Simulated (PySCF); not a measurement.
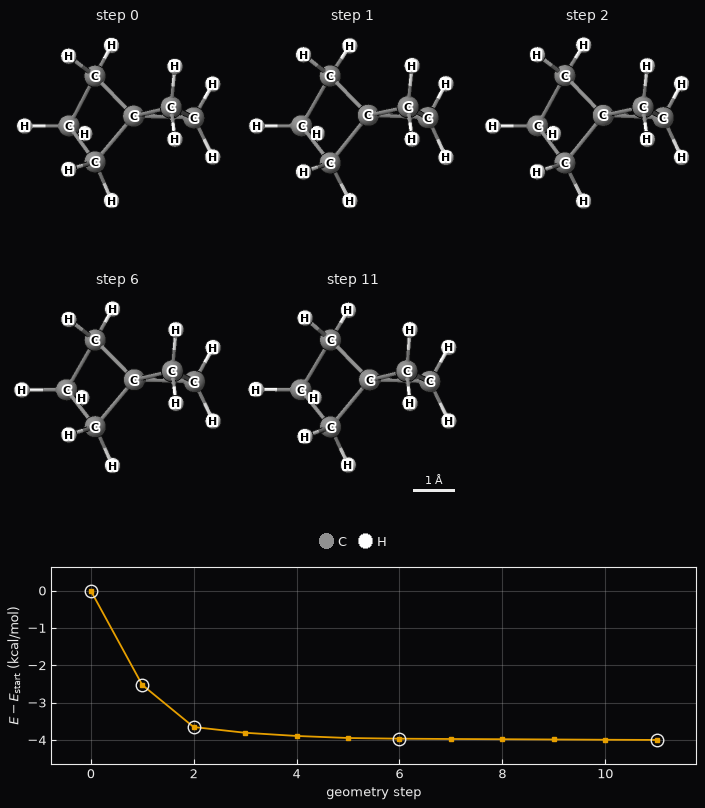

Frames of a relaxation of C$_{6}$H$_{10}$, marked on the history of the run. A ball-and-stick model, seen from a free direction.

The start comes from MMFF94s.

Level of theory: PySCF, PBE0-D3(BJ)/def2-SVP geometry optimisation, gas phase. 

What happens along the run?

The largest move after the best rigid fit is that of an H atom, 0.14 Å. Largest moves by element: H 0.14 Å, C 0.08 Å. Near-neighbour distances that change, for instance: C–C 1.482 → 1.526 Å, C–H 1.084 → 1.094 Å, C–C 1.539 → 1.545 Å. Among the angles between lasting bonds that change: C–C–C 85.1° → 87.9°, C–C–H 114.9° → 117.5°, C–C–C 127.0° → 129.4°. After 11 geometry steps the energy has fallen by 4.00 kcal/mol. From step 0 to 1: a C atom moves most (0.12 Å), energy −2.52 kcal/mol. From step 1 to 2: H atoms move most (0.04 Å), energy −1.13 kcal/mol. From step 2 to 6: a C atom moves most (0.05 Å), energy −0.31 kcal/mol. From step 6 to 11: an H atom moves most (0.06 Å), energy −0.03 kcal/mol.

| step | E − E(0), kcal/mol |
| --- | --- |
| 0 | 0.00 |
| 1 | -2.52 |
| 2 | -3.65 |
| 3 | -3.81 |
| 4 | -3.89 |
| 5 | -3.95 |
| 6 | -3.96 |
| 7 | -3.97 |
| 8 | -3.98 |
| 9 | -3.99 |
| 10 | -3.99 |
| 11 | -4.00 |

Time and hardware: the PBE0-D3(BJ)/def2-SVP geometry optimisation behind this (16 atoms in its input) took 80 s of wall time on one thread of Arm Neoverse V2, with a peak memory of 0.58 GiB. The host was shared with other jobs, which can slow a run.
